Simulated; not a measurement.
# One shape, several levels: doublet [C6H4F2]+

Aim: a comparison of 3 runs (UHF/6-31G*, UB3LYP/6-31G*, UCCSD/6-31G*) of doublet [C6H4F2]+. 

The calculation is run with an electronic-structure code.

44 further runs of the same task are left out: 44 set aside as unsound or not needed. Runs told in other sessions of the task aren't counted.

**1. Starting point**

[C6H4F2]+: 12 atoms, total charge +1, spin state doublet. SMILES of the parent species: `Fc1ccccc1F`. Geometry: relaxed at PBE0-D4/def2-TZVP. That shape belongs to the parent species and isn't relaxed for this state.

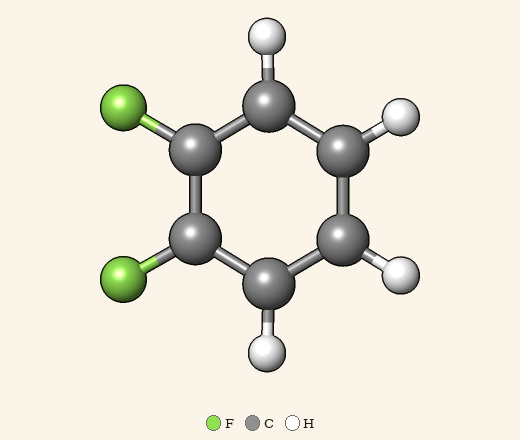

Viewed from a chosen angle; fluorine green, carbon grey, hydrogen white.

**2. The energy at UHF/6-31G(d) (spherical functions) (run 1)**

run.yaml reads:

```yaml
crystal:
  periodic: [false, false, false]
  atoms:
    - {symbol: F, position_ang: [0.529800, -1.275780, 2.289700]}
    - {symbol: C, position_ang: [0.281210, -0.624590, 1.154620]}
    - {symbol: C, position_ang: [0.959140, 0.538320, 0.853380]}
    - {symbol: C, position_ang: [0.682690, 1.198640, -0.335280]}
    - {symbol: C, position_ang: [-0.266080, 0.692850, -1.210110]}
    - {symbol: C, position_ang: [-0.945740, -0.477280, -0.903200]}
    - {symbol: C, position_ang: [-0.667800, -1.130620, 0.279420]}
    - {symbol: F, position_ang: [-1.307580, -2.255390, 0.595380]}
    - {symbol: H, position_ang: [1.695040, 0.909930, 1.555870]}
    - {symbol: H, position_ang: [1.213360, 2.111870, -0.574460]}
    - {symbol: H, position_ang: [-0.482110, 1.207920, -2.137930]}
    - {symbol: H, position_ang: [-1.691930, -0.895860, -1.567390]}
basis:
  gaussian: {orbitals: 6-31G_st_-spherical.json}
total_charge: 1
magnetization: {spin_polarized: true, initial_magnetization: 1}
hamiltonian: {xc: hf}
accuracy: high
output: {orbitals: {seedname: orbitals}}
```

The basis set 6-31G* is read from a file made from the Basis Set Exchange's data (not shown).

Run with:

```
$ dft run run.yaml --threads 1 --pin off --max-ram 3480MiB --events-out events.jsonl --progress --plain --runs-dir runs
```

The program printed:

```text
Warning: RAYON_NUM_THREADS=1 ignored (pool sized by the plan → 1); use --threads N
Functional definition: HF
  name "HF"
  exchange = exact_x
  correlation = 0
2910 factors; integrals over basis functions are off by at most 7.6e-9 eV
mean field evaluation 1: about -11644.3944 eV, gradient 3.1e1 eV
mean field evaluation 2: about -11644.4022 eV, gradient 3.1e1 eV
mean field evaluation 4: about -11648.8719 eV, gradient 4.2e0 eV
mean field evaluation 8: about -11649.0680 eV, gradient 1.8e-1 eV
mean field evaluation 16: about -11648.2335 eV, gradient 6.7e0 eV
mean field evaluation 32: about -11648.7537 eV, gradient 1.2e0 eV
mean field evaluation 64: about -11648.9015 eV, gradient 3.1e-1 eV
mean field evaluation 96: about -11649.0464 eV, gradient 3.6e-1 eV
mean field evaluation 128: about -11648.7271 eV, gradient 1.9e0 eV
mean field -11649.06923324 eV, -428.0953982989 hartree, gradient 3.3e-8 eV, S^2 0.864906; 2 other end points of the search recorded, 0 dependent functions left out
reference -11649.06923324 eV, -428.0953982989 hartree; 29, 28 occupied and 91, 92 virtual orbitals, 2910 factors
Total energy: -11649.06923324 eV, -428.0953982989 hartree
```

It took 19 s on 1 thread of Intel Xeon 6975P-C (Granite Rapids), shared host; peak memory 0.6 GiB.

**3. A single-point energy at UB3LYP/6-31G(d) (spherical functions) (run 2)**

input.yaml reads:

```yaml
basis:
  gaussian: {orbitals: 6-31G_st_-spherical.json}
crystal:
  periodic: [false, false, false]
  atoms:
    - {symbol: F, position_ang: [0.529800, -1.275780, 2.289700]}
    - {symbol: C, position_ang: [0.281210, -0.624590, 1.154620]}
    - {symbol: C, position_ang: [0.959140, 0.538320, 0.853380]}
    - {symbol: C, position_ang: [0.682690, 1.198640, -0.335280]}
    - {symbol: C, position_ang: [-0.266080, 0.692850, -1.210110]}
    - {symbol: C, position_ang: [-0.945740, -0.477280, -0.903200]}
    - {symbol: C, position_ang: [-0.667800, -1.130620, 0.279420]}
    - {symbol: F, position_ang: [-1.307580, -2.255390, 0.595380]}
    - {symbol: H, position_ang: [1.695040, 0.909930, 1.555870]}
    - {symbol: H, position_ang: [1.213360, 2.111870, -0.574460]}
    - {symbol: H, position_ang: [-0.482110, 1.207920, -2.137930]}
    - {symbol: H, position_ang: [-1.691930, -0.895860, -1.567390]}
total_charge: 1
magnetization: {spin_polarized: true, initial_magnetization: 1}
hamiltonian: {xc: {name: B3LYP}}
accuracy: high
output: {orbitals: {seedname: orbitals}}
```

The basis set 6-31G* is read from a file made from the Basis Set Exchange's data (not shown).

Run with:

```
$ dft run input.yaml --threads 1 --pin off --max-ram 3480MiB --events-out events.jsonl --progress --plain --runs-dir runs
```

The program printed:

```text
Warning: RAYON_NUM_THREADS=1 ignored (pool sized by the plan → 1); use --threads N
Functional definition: B3LYP
  name "B3LYP"
  parameter a0 = 0.2
  parameter ax = 0.72
  parameter ac = 0.81
  exchange = (1 - a0 - ax)*slater_x + ax*b88_x + a0*exact_x
  correlation = (1 - ac)*vwn_rpa_c + ac*lyp_c
2910 factors; integrals over basis functions are off by at most 7.6e-9 eV
mean field evaluation 1: about -11703.6736 eV, gradient 4.0e1 eV
mean field evaluation 2: about -11703.1893 eV, gradient 4.3e1 eV
mean field evaluation 4: about -11710.6495 eV, gradient 2.9e0 eV
mean field evaluation 8: about -11710.9929 eV, gradient 2.6e-1 eV
mean field evaluation 16: about -11710.9933 eV, gradient 3.8e-4 eV
mean field evaluation 32: about -11710.9933 eV, gradient 7.2e-8 eV
mean field -11710.99332788 eV, -430.3710668031 hartree, gradient 7.2e-8 eV, S^2 0.762562; 2 other end points of the search recorded, 0 dependent functions left out
reference -11710.99336136 eV, -430.3710680337 hartree; 29, 28 occupied and 91, 92 virtual orbitals, 2910 factors
Total energy: -11710.99336136 eV, -430.3710680337 hartree
```

It took 19 s on 1 thread of Intel Xeon 6975P-C (Granite Rapids), shared host; peak memory 0.75 GiB.

**4. The energy at UCCSD/6-31G(d) (spherical functions) (run 3)**

job.yaml reads:

```yaml
crystal:
  periodic: [false, false, false]
  atoms:
    - {symbol: F, position_ang: [0.529800, -1.275780, 2.289700]}
    - {symbol: C, position_ang: [0.281210, -0.624590, 1.154620]}
    - {symbol: C, position_ang: [0.959140, 0.538320, 0.853380]}
    - {symbol: C, position_ang: [0.682690, 1.198640, -0.335280]}
    - {symbol: C, position_ang: [-0.266080, 0.692850, -1.210110]}
    - {symbol: C, position_ang: [-0.945740, -0.477280, -0.903200]}
    - {symbol: C, position_ang: [-0.667800, -1.130620, 0.279420]}
    - {symbol: F, position_ang: [-1.307580, -2.255390, 0.595380]}
    - {symbol: H, position_ang: [1.695040, 0.909930, 1.555870]}
    - {symbol: H, position_ang: [1.213360, 2.111870, -0.574460]}
    - {symbol: H, position_ang: [-0.482110, 1.207920, -2.137930]}
    - {symbol: H, position_ang: [-1.691930, -0.895860, -1.567390]}
basis:
  gaussian: {orbitals: 6-31G_st_-spherical.json}
total_charge: 1
magnetization: {spin_polarized: true, initial_magnetization: 1}
correlation: {method: ccsd, frozen_orbitals: {C: 1, F: 1, H: 0}}
accuracy: high
scf: {omitted_lower_state_checks: [cluster_reference, increment]}
```

The basis set 6-31G* is read from a file made from the Basis Set Exchange's data (not shown).

Run with:

```
$ dft run job.yaml --threads 1 --pin off --max-ram 3480MiB --events-out events.jsonl --progress --plain --runs-dir runs
```

The program printed, shortened:

```text
Warning: RAYON_NUM_THREADS=1 ignored (pool sized by the plan → 1); use --threads N
Functional definition: HF
  name "HF"
[...]
2910 factors; integrals over basis functions are off by at most 7.6e-9 eV
[...]
mean field -11649.06923324 eV, -428.0953982989 hartree, gradient 3.3e-8 eV, S^2 0.864906; 6 other end points of the search recorded, 0 dependent functions left out
8 core orbitals not correlated: weight in the atoms' cores, before any rotation towards them, 1.000 or more for the frozen orbitals, at most 0.000 for the correlated occupied ones
reference -11649.06923324 eV, -428.0953982989 hartree; 21, 20 occupied and 91, 92 virtual orbitals, 2910 factors
second order -28.21563244 eV of doubles, -0.00000000 eV of singles
cycle   1  -28.32350780 eV  change   -1.1e-1 eV  update   1.6e-1
[...]
cycle  26  -29.42328321 eV  change   -1.5e-9 eV  update   3.1e-9
Total energy: -11678.49251645 eV, -429.1766840130 hartree
Checks for a lower state left out: cluster_reference, increment
```

Run time: 3 min. Hardware: 1 thread of Intel Xeon 6975P-C (Granite Rapids), shared host; peak memory 2.8 GiB.

**5. Overview of the runs**

```
run                                level  frozen core orbitals  energy (Eh)  HOMO energy (eV)  LUMO energy (eV)   ⟨S²⟩  wall time
  1     UHF/6-31G* (spherical functions)                     –  -428.095398            -15.56             -7.05  0.865       19 s
  2  UB3LYP/6-31G* (spherical functions)                     –  -430.371068            -13.20            -11.31  0.763       19 s
  3   UCCSD/6-31G* (spherical functions)                     8  -429.176684                 –                 –  0.865      3 min
```

**6. What came out**

| quantity | value |
| --- | --- |
| run 3: total energy | -429.17668 Eh |
| run 3: correlation energy (8 core orbitals frozen) | -1081.3 mEh |
| run 3: ⟨S²⟩ of the reference determinant | 0.865 |
| run 3: T1 diagnostic | 0.023 |

**Reading.** Spin contamination of the reference: run 1 ⟨S²⟩ = 0.86, run 3 ⟨S²⟩ = 0.86. All runs together took 3.7 min, the longest 3 min.
